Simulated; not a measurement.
# CH₃BO₃: molecular dynamics (part 2 of 3)

CH₃BO₃; RKS BLYP/def2-SVP. The geometry comes from this level: PBE0-D4/def2-TZVP.

Geometry of the input (Å):
```
O  -0.7324  0.4852  1.8208
C  0.1285  0.6888  0.9926
B  0.1060  -0.1515  -0.3754
O  1.0603  0.0654  -1.3077
O  -0.8856  -1.0556  -0.5359
H  0.9127  1.4495  1.1960
H  0.9598  -0.4864  -2.0895
H  -1.4572  -1.0526  0.2434
```

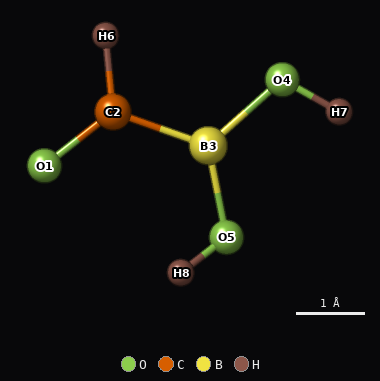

Fig. 1: The geometry at step 17 of the log (ball-and-stick view, seen on its broad side; atoms are numbered from 1 in the order of the input).

Trajectory as extended XYZ, continued
```
8
Properties=species:S:1:pos:R:3:forces:R:3 step=4 time_fs=2.0 energy=-7897.75678 temperature=1214.8
O    -0.7446    0.4907    1.8424    1.2022   0.0872  -1.1931
C     0.1395    0.6727    0.9606   -1.5472   0.5524   2.5466
B     0.1035   -0.1449   -0.3386    0.4982  -1.0283  -2.3939
O     1.0795    0.0723   -1.3206   -0.6734   0.0727   1.0021
O    -0.8968   -1.0538   -0.5458   -1.3765  -0.4965   2.2334
H     0.8922    1.4733    1.1229    0.4228   0.3239   0.1210
H     0.9645   -0.4943   -2.1045   -0.1061  -0.1194  -0.0715
H    -1.4785   -1.1708    0.3379    1.5800   0.6080  -2.2447
8
Properties=species:S:1:pos:R:3:forces:R:3 step=5 time_fs=2.5 energy=-7897.63987 temperature=1065.2
O    -0.7474    0.4920    1.8475    1.6552   0.1444  -1.6420
C     0.1416    0.6688    0.9534   -1.8487   0.8620   3.3261
B     0.1031   -0.1436   -0.3304    0.5464  -1.3543  -3.0101
O     1.0842    0.0741   -1.3235   -0.9106  -0.0970   1.0437
O    -0.9001   -1.0535   -0.5476   -1.3684  -0.5306   2.5236
H     0.8900    1.4817    1.1053    0.3111   0.1956   0.1200
H     0.9651   -0.4977   -2.1099   -0.0945   0.0263   0.1522
H    -1.4764   -1.1977    0.3513    1.7095   0.7535  -2.5136
8
Properties=species:S:1:pos:R:3:forces:R:3 step=6 time_fs=3.0 energy=-7897.52969 temperature=924.0
O    -0.7500    0.4934    1.8524    2.0420   0.1888  -2.0274
C     0.1434    0.6651    0.9469   -2.0686   1.2028   4.0366
B     0.1028   -0.1427   -0.3228    0.5806  -1.6683  -3.5922
O     1.0887    0.0759   -1.3263   -1.1246  -0.2574   1.0721
O    -0.9035   -1.0533   -0.5491   -1.2664  -0.5480   2.6744
H     0.8885    1.4905    1.0880    0.1852   0.0491   0.1200
H     0.9654   -0.5011   -2.1148   -0.0798   0.1629   0.3571
H    -1.4703   -1.2228    0.3586    1.7317   0.8701  -2.6407
8
Properties=species:S:1:pos:R:3:forces:R:3 step=7 time_fs=3.5 energy=-7897.43684 temperature=804.8
O    -0.7522    0.4948    1.8570    2.3655   0.2228  -2.3503
C     0.1448    0.6617    0.9412   -2.2217   1.5505   4.6621
B     0.1027   -0.1421   -0.3160    0.6043  -1.9583  -4.1258
O     1.0931    0.0777   -1.3289   -1.3152  -0.3956   1.1082
O    -0.9072   -1.0532   -0.5501   -1.0845  -0.5430   2.6944
H     0.8875    1.4994    1.0710    0.0565  -0.1029   0.1243
H     0.9655   -0.5041   -2.1190   -0.0649   0.2762   0.5230
H    -1.4600   -1.2458    0.3597    1.6601   0.9504  -2.6359
8
Properties=species:S:1:pos:R:3:forces:R:3 step=8 time_fs=4.0 energy=-7897.36771 temperature=715.7
O    -0.7541    0.4962    1.8613    2.6293   0.2487  -2.6131
C     0.1458    0.6585    0.9365   -2.3231   1.8802   5.1872
B     0.1027   -0.1419   -0.3102    0.6210  -2.2121  -4.5956
O     1.0972    0.0794   -1.3313   -1.4824  -0.5023   1.1667
O    -0.9110   -1.0532   -0.5507   -0.8254  -0.5075   2.5752
H     0.8866    1.5081    1.0543   -0.0650  -0.2481   0.1355
H     0.9654   -0.5064   -2.1218   -0.0520   0.3560   0.6362
H    -1.4457   -1.2665    0.3544    1.4976   0.9852  -2.4921
8
Properties=species:S:1:pos:R:3:forces:R:3 step=9 time_fs=4.5 energy=-7897.32355 temperature=658.4
O    -0.7556    0.4977    1.8651    2.8375   0.2684  -2.8183
C     0.1463    0.6558    0.9328   -2.3859   2.1691   5.5981
B     0.1028   -0.1423   -0.3054    0.6331  -2.4186  -4.9868
O     1.1012    0.0810   -1.3335   -1.6266  -0.5721   1.2568
O    -0.9149   -1.0533   -0.5510   -0.4816  -0.4280   2.2909
H     0.8856    1.5162    1.0379   -0.1714  -0.3760   0.1553
H     0.9653   -0.5078   -2.1232   -0.0429   0.3961   0.6890
H    -1.4278   -1.2849    0.3432    1.2380   0.9612  -2.1850
8
Properties=species:S:1:pos:R:3:forces:R:3 step=10 time_fs=5.0 energy=-7897.29936 temperature=626.3
O    -0.7567    0.4992    1.8685    2.9938   0.2835  -2.9684
C     0.1463    0.6535    0.9302   -2.4206   2.3977   5.8834
B     0.1030   -0.1432   -0.3017    0.6427  -2.5679  -5.2859
O     1.1048    0.0825   -1.3356   -1.7485  -0.6026   1.3825
O    -0.9189   -1.0534   -0.5509   -0.0402  -0.2849   1.8015
H     0.8842    1.5235    1.0219   -0.2574  -0.4785   0.1845
H     0.9650   -0.5083   -2.1229   -0.0390   0.3938   0.6782
H    -1.4070   -1.3010    0.3268    0.8692   0.8590  -1.6759
8
Properties=species:S:1:pos:R:3:forces:R:3 step=11 time_fs=5.5 energy=-7897.28395 temperature=605.1
O    -0.7573    0.5008    1.8715    3.1011   0.2949  -3.0654
C     0.1458    0.6516    0.9288   -2.4343   2.5515   6.0347
B     0.1035   -0.1446   -0.2992    0.6508  -2.6527  -5.4816
O     1.1083    0.0840   -1.3374   -1.8486  -0.5944   1.5434
O    -0.9229   -1.0535   -0.5505    0.5097  -0.0541   1.0641
H     0.8821    1.5295    1.0064   -0.3197  -0.5500   0.2230
H     0.9646   -0.5079   -2.1210   -0.0408   0.3494   0.6054
H    -1.3841   -1.3150    0.3063    0.3818   0.6554  -0.9236
8
Properties=species:S:1:pos:R:3:forces:R:3 step=12 time_fs=6.0 energy=-7897.26284 temperature=576.9
O    -0.7574    0.5024    1.8740    3.1613   0.3034  -3.1104
C     0.1448    0.6503    0.9286   -2.4311   2.6213   6.0474
B     0.1040   -0.1467   -0.2979    0.6578  -2.6686  -5.5659
O     1.1114    0.0853   -1.3390   -1.9280  -0.5510   1.7343
O    -0.9268   -1.0537   -0.5500    1.1607   0.2839   0.0605
H     0.8793    1.5343    0.9913   -0.3567  -0.5869   0.2700
H     0.9642   -0.5066   -2.1176   -0.0483   0.2665   0.4764
H    -1.3603   -1.3274    0.2837   -0.2157   0.3313   0.0876
8
Properties=species:S:1:pos:R:3:forces:R:3 step=13 time_fs=6.5 energy=-7897.22619 temperature=529.9
O    -0.7571    0.5041    1.8761    3.1751   0.3089  -3.1034
C     0.1433    0.6495    0.9296   -2.4116   2.6038   5.9216
B     0.1047   -0.1493   -0.2978    0.6634  -2.6150  -5.5344
O     1.1143    0.0866   -1.3404   -1.9877  -0.4790   1.9449
O    -0.9306   -1.0538   -0.5495    1.8637   0.7238  -1.1528
H     0.8756    1.5376    0.9769   -0.3681  -0.5875   0.3243
H     0.9636   -0.5047   -2.1131   -0.0607   0.1523   0.3016
H    -1.3370   -1.3391    0.2612   -0.8742  -0.1074   1.2982
8
Properties=species:S:1:pos:R:3:forces:R:3 step=14 time_fs=7.0 energy=-7897.17993 temperature=472.4
O    -0.7563    0.5058    1.8777    3.1419   0.3111  -3.0435
C     0.1414    0.6492    0.9318   -2.3737   2.5017   5.6616
B     0.1056   -0.1526   -0.2990    0.6673  -2.4950  -5.3877
O     1.1168    0.0878   -1.3414   -2.0293  -0.3891   2.1592
O    -0.9341   -1.0538   -0.5491    2.5088   1.2055  -2.3889
H     0.8711    1.5395    0.9633   -0.3549  -0.5520   0.3841
H     0.9629   -0.5024   -2.1079   -0.0759   0.0182   0.0972
H    -1.3158   -1.3510    0.2419   -1.4842  -0.6004   2.5180
8
Properties=species:S:1:pos:R:3:forces:R:3 step=15 time_fs=7.5 energy=-7897.15063 temperature=437.4
O    -0.7550    0.5075    1.8788    3.0600   0.3093  -2.9288
C     0.1390    0.6494    0.9352   -2.3130   2.3229   5.2759
B     0.1066   -0.1563   -0.3014    0.6689  -2.3157  -5.1309
O     1.1191    0.0889   -1.3422   -2.0551  -0.2957   2.3559
O    -0.9372   -1.0537   -0.5491    2.9397   1.5985  -3.3305
H     0.8657    1.5401    0.9506   -0.3186  -0.4819   0.4473
H     0.9620   -0.5001   -2.1024   -0.0904  -0.1202  -0.1156
H    -1.2981   -1.3643    0.2285   -1.8915  -1.0172   3.4266
8
Properties=species:S:1:pos:R:3:forces:R:3 step=16 time_fs=8.0 energy=-7897.17063 temperature=464.1
O    -0.7533    0.5093    1.8794    2.9263   0.3021  -2.7567
C     0.1361    0.6501    0.9396   -2.2225   2.0800   4.7760
B     0.1077   -0.1606   -0.3049    0.6677  -2.0867  -4.7744
O     1.1210    0.0900   -1.3425   -2.0683  -0.2164   2.5104
O    -0.9398   -1.0533   -0.5496    3.0272   1.7426  -3.6607
H     0.8595    1.5396    0.9390   -0.2618  -0.3805   0.5116
H     0.9609   -0.4981   -2.0973   -0.1000  -0.2441  -0.3118
H    -1.2850   -1.3801    0.2234   -1.9685  -1.1971   3.7056
8
Properties=species:S:1:pos:R:3:forces:R:3 step=17 time_fs=8.5 energy=-7897.24883 temperature=562.6
O    -0.7511    0.5111    1.8797    2.7374   0.2882  -2.5240
C     0.1327    0.6512    0.9449   -2.0942   1.7889   4.1756
B     0.1090   -0.1654   -0.3095    0.6632  -1.8196  -4.3332
O     1.1226    0.0911   -1.3425   -2.0732  -0.1692   2.5982
O    -0.9420   -1.0526   -0.5507    2.7581   1.5457  -3.2728
H     0.8527    1.5382    0.9286   -0.1882  -0.2528   0.5743
H     0.9595   -0.4967   -2.0928   -0.0997  -0.3344  -0.4665
H    -1.2766   -1.3988    0.2271   -1.7035  -1.0468   3.2484
8
Properties=species:S:1:pos:R:3:forces:R:3 step=18 time_fs=9.0 energy=-7897.35850 temperature=700.5
O    -0.7485    0.5130    1.8796    2.4889   0.2658  -2.2276
C     0.1290    0.6527    0.9512   -1.9186   1.4682   3.4891
B     0.1104   -0.1706   -0.3151    0.6547  -1.5268  -3.8257
O     1.1239    0.0921   -1.3421   -2.0738  -0.1691   2.6000
O    -0.9438   -1.0517   -0.5522    2.2484   1.0507  -2.3521
H     0.8455    1.5361    0.9196   -0.1022  -0.1060   0.6329
H     0.9579   -0.4960   -2.0895   -0.0851  -0.3753  -0.5593
H    -1.2722   -1.4199    0.2387   -1.2123  -0.6076   2.2426
8
Properties=species:S:1:pos:R:3:forces:R:3 step=19 time_fs=9.5 energy=-7897.45811 temperature=826.7
O    -0.7455    0.5149    1.8791    2.1769   0.2332  -1.8649
C     0.1248    0.6544    0.9581   -1.6856   1.1374   2.7305
B     0.1120   -0.1761   -0.3215    0.6410  -1.2197  -3.2718
O     1.1249    0.0931   -1.3413   -2.0730  -0.2240   2.5068
O    -0.9453   -1.0506   -0.5541    1.6612   0.3984  -1.2327
H     0.8380    1.5338    0.9121   -0.0095   0.0512   0.6852
H     0.9561   -0.4963   -2.0875   -0.0539  -0.3582  -0.5794
H    -1.2708   -1.4425    0.2555   -0.6571  -0.0183   1.0263
8
Properties=species:S:1:pos:R:3:forces:R:3 step=20 time_fs=10.0 energy=-7897.51940 temperature=905.5
O    -0.7422    0.5169    1.8784    1.7981   0.1886  -1.4342
C     0.1204    0.6564    0.9655   -1.3856   0.8169   1.9133
B     0.1138   -0.1819   -0.3287    0.6208  -0.9088  -2.6916
O     1.1256    0.0941   -1.3402   -2.0712  -0.3321   2.3217
O    -0.9464   -1.0495   -0.5562    1.1196  -0.2663  -0.1955
H     0.8305    1.5316    0.9062    0.0834   0.2082   0.7293
H     0.9542   -0.4974   -2.0869   -0.0064  -0.2842  -0.5282
H    -1.2709   -1.4652    0.2749   -0.1588   0.5776  -0.1146
8
Properties=species:S:1:pos:R:3:forces:R:3 step=21 time_fs=10.5 energy=-7897.53671 temperature=928.8
O    -0.7386    0.5189    1.8775    1.3512   0.1305  -0.9356
C     0.1156    0.6586    0.9734   -1.0102   0.5256   1.0496
B     0.1156   -0.1879   -0.3364    0.5925  -0.6026  -2.1032
O     1.1260    0.0950   -1.3387   -2.0659  -0.4824   2.0596
O    -0.9475   -1.0484   -0.5583    0.6797  -0.8515   0.6185
H     0.8231    1.5299    0.9021    0.1697   0.3544   0.7639
H     0.9523   -0.4992   -2.0876    0.0543  -0.1639  -0.4186
H    -1.2714   -1.4865    0.2940    0.2287   1.0900  -1.0342
8
Properties=species:S:1:pos:R:3:forces:R:3 step=22 time_fs=11.0 energy=-7897.51984 temperature=908.4
O    -0.7349    0.5209    1.8764    0.8375   0.0577  -0.3722
C     0.1107    0.6608    0.9814   -0.5548   0.2803   0.1515
B     0.1176   -0.1940   -0.3446    0.5544  -0.3082  -1.5213
O     1.1260    0.0958   -1.3368   -2.0522  -0.6574   1.7434
O    -0.9484   -1.0475   -0.5603    0.3498  -1.3213   1.1820
H     0.8162    1.5291    0.8998    0.2426   0.4793   0.7884
H     0.9505   -0.5014   -2.0893    0.1228  -0.0144  -0.2716
H    -1.2714   -1.5051    0.3105    0.4999   1.4840  -1.7002
8
Properties=species:S:1:pos:R:3:forces:R:3 step=23 time_fs=11.5 energy=-7897.48398 temperature=863.3
O    -0.7309    0.5229    1.8752    0.2629  -0.0302   0.2486
C     0.1056    0.6632    0.9895   -0.0201   0.0935  -0.7678
B     0.1198   -0.2002   -0.3532    0.5047  -0.0303  -0.9574
O     1.1258    0.0966   -1.3348   -2.0245  -0.8372   1.3989
O    -0.9493   -1.0467   -0.5622    0.1174  -1.6726   1.5228
H     0.8099    1.5294    0.8994    0.2968   0.5741   0.8027
H     0.9489   -0.5036   -2.0916    0.1930   0.1449  -0.1110
H    -1.2701   -1.5202    0.3231    0.6698   1.7580  -2.1367
8
Properties=species:S:1:pos:R:3:forces:R:3 step=24 time_fs=12.0 energy=-7897.44332 temperature=811.8
O    -0.7270    0.5249    1.8741   -0.3613  -0.1325   0.9141
C     0.1005    0.6655    0.9974    0.5855  -0.0280  -1.6925
B     0.1220   -0.2064   -0.3619    0.4419   0.2277  -0.4191
O     1.1252    0.0972   -1.3325   -1.9775  -1.0032   1.0500
O    -0.9501   -1.0462   -0.5638   -0.0333  -1.9146   1.6808
H     0.8043    1.5311    0.9009    0.3286   0.6328   0.8069
H     0.9479   -0.5054   -2.0942    0.2592   0.2955   0.0409
H    -1.2673   -1.5311    0.3305    0.7569   1.9222  -2.3810
8
Properties=species:S:1:pos:R:3:forces:R:3 step=25 time_fs=12.5 energy=-7897.40856 temperature=767.5
O    -0.7231    0.5269    1.8731   -1.0170  -0.2470   1.6049
C     0.0955    0.6678    1.0050    1.2441  -0.0832  -2.6019
B     0.1243   -0.2126   -0.3708    0.3645   0.4640   0.0887
O     1.1244    0.0977   -1.3300   -1.9069  -1.1404   0.7164
O    -0.9510   -1.0460   -0.5651   -0.1135  -2.0554   1.6860
H     0.7995    1.5343    0.9044    0.3371   0.6529   0.8008
H     0.9474   -0.5066   -2.0967    0.3168   0.4229   0.1659
H    -1.2627   -1.5375    0.3322    0.7748   1.9863  -2.4607
8
Properties=species:S:1:pos:R:3:forces:R:3 step=26 time_fs=13.0 energy=-7897.38612 temperature=738.7
O    -0.7194    0.5288    1.8724   -1.6788  -0.3700   2.2943
C     0.0908    0.6701    1.0121    1.9285  -0.0777  -3.4698
B     0.1268   -0.2186   -0.3797    0.2710   0.6777   0.5633
O     1.1233    0.0980   -1.3274   -1.8099  -1.2383   0.4123
O    -0.9518   -1.0461   -0.5663   -0.1268  -2.0957   1.5495
H     0.7954    1.5390    0.9097    0.3235   0.6349   0.7843
H     0.9478   -0.5068   -2.0988    0.3626   0.5167   0.2515
H    -1.2562   -1.5390    0.3280    0.7300   1.9523  -2.3854
8
Properties=species:S:1:pos:R:3:forces:R:3 step=27 time_fs=13.5 energy=-7897.37764 temperature=727.4
O    -0.7159    0.5307    1.8720   -2.3146  -0.4960   2.9487
C     0.0865    0.6724    1.0185    2.6022  -0.0221  -4.2635
B     0.1292   -0.2245   -0.3884    0.1602   0.8689   1.0035
O     1.1218    0.0981   -1.3248   -1.6853  -1.2906   0.1469
O    -0.9527   -1.0465   -0.5671   -0.0698  -2.0266   1.2609
H     0.7922    1.5453    0.9169    0.2913   0.5825   0.7567
H     0.9490   -0.5057   -2.1002    0.3949   0.5710   0.2901
H    -1.2479   -1.5359    0.3181    0.6212   1.8130  -2.1432
8
Properties=species:S:1:pos:R:3:forces:R:3 step=28 time_fs=14.0 energy=-7897.37932 temperature=728.7
O    -0.7128    0.5326    1.8721   -2.8873  -0.6185   3.5293
C     0.0827    0.6747    1.0240    3.2229   0.0689  -4.9462
B     0.1318   -0.2302   -0.3969    0.0310   1.0378   1.4094
O     1.1202    0.0980   -1.3222   -1.5332  -1.2948  -0.0750
O    -0.9536   -1.0472   -0.5678    0.0671  -1.8304   0.7896
H     0.7896    1.5530    0.9260    0.2450   0.5010   0.7173
H     0.9511   -0.5032   -2.1010    0.4133   0.5837   0.2786
H    -1.2382   -1.5284    0.3031    0.4412   1.5523  -1.7030
8
Properties=species:S:1:pos:R:3:forces:R:3 step=29 time_fs=14.5 energy=-7897.38157 temperature=730.4
O    -0.7101    0.5343    1.8727   -3.3585  -0.7301   3.9960
C     0.0796    0.6770    1.0285    3.7466   0.1789  -5.4800
B     0.1343   -0.2357   -0.4050   -0.1167   1.1849   1.7816
O     1.1183    0.0978   -1.3195   -1.3549  -1.2513  -0.2522
O    -0.9545   -1.0482   -0.5684    0.2951  -1.4859   0.0928
H     0.7877    1.5618    0.9368    0.1898   0.3971   0.6655
H     0.9542   -0.4994   -2.1012    0.4184   0.5558   0.2179
H    -1.2274   -1.5173    0.2840    0.1802   1.1505  -1.0215
8
Properties=species:S:1:pos:R:3:forces:R:3 step=30 time_fs=15.0 energy=-7897.37069 temperature=715.2
O    -0.7079    0.5359    1.8739   -3.6937  -0.8237   4.3120
C     0.0772    0.6794    1.0319    4.1336   0.2919  -5.8310
B     0.1368   -0.2409   -0.4128   -0.2817   1.3111   2.1219
O     1.1162    0.0973   -1.3169   -1.1527  -1.1634  -0.3869
O    -0.9554   -1.0494   -0.5689    0.6190  -0.9815  -0.8633
H     0.7862    1.5717    0.9491    0.1305   0.2774   0.6009
H     0.9583   -0.4942   -2.1008    0.4116   0.4913   0.1126
H    -1.2162   -1.5033    0.2625   -0.1666   0.5970  -0.0662
```

Cost: the run behind this (8 atoms in its input) took 30 s of wall time on 2 threads of Intel Xeon 6975P-C. Launch command: `dft run in.yaml --threads 2 --pin off --events-out ev --progress --plain --max-ram 4352MiB`. The host was shared with other jobs. The program was a development build.
